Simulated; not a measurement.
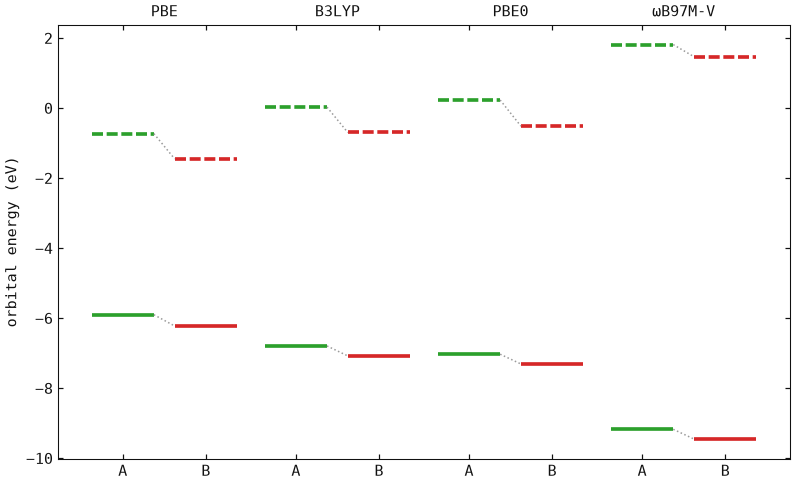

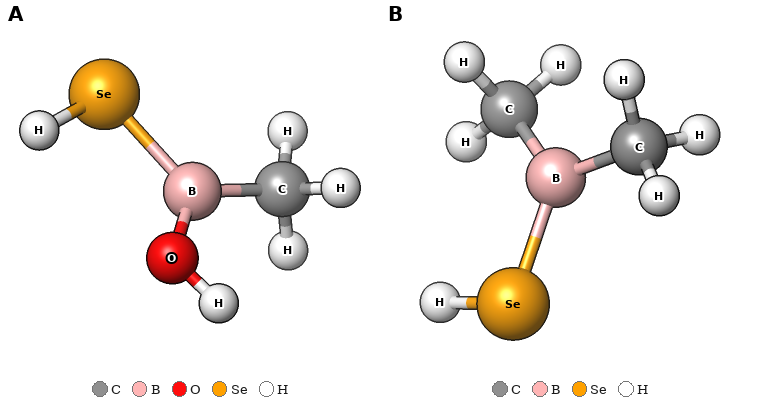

One change: A, CH₅BOSe (SMILES CB(O)[SeH]), becomes B, C₂H₇BSe (SMILES CB(C)[SeH]). OH on B is replaced by CH₃. HOMO (solid) and LUMO (dashed) computed in def2-TZVPP at PBE0-D4/def2-TZVP geometries, both minima by their frequencies, gas phase. Empty levels above zero depend strongly on the basis.

Question: What does the change do to HOMO and LUMO?

Answer: PBE: the HOMO falls by 0.32 eV, the LUMO falls by 0.72 eV, and the separation goes from 5.17 to 4.77 eV. B3LYP: the HOMO falls by 0.28 eV, the LUMO falls by 0.72 eV, and the separation goes from 6.82 to 6.38 eV. PBE0: the HOMO falls by 0.28 eV, the LUMO falls by 0.75 eV, and the separation goes from 7.26 to 6.79 eV. ωB97M-V: the HOMO falls by 0.28 eV, the LUMO falls by 0.35 eV, and the separation goes from 10.99 to 10.92 eV.

Question: Do the functionals agree on the effect?

Answer: They agree on the direction for both levels; the HOMO shift lies between −0.32 and −0.28 eV and the LUMO shift between −0.75 and −0.35 eV, while the separations themselves differ by up to 6.1 eV between functionals.
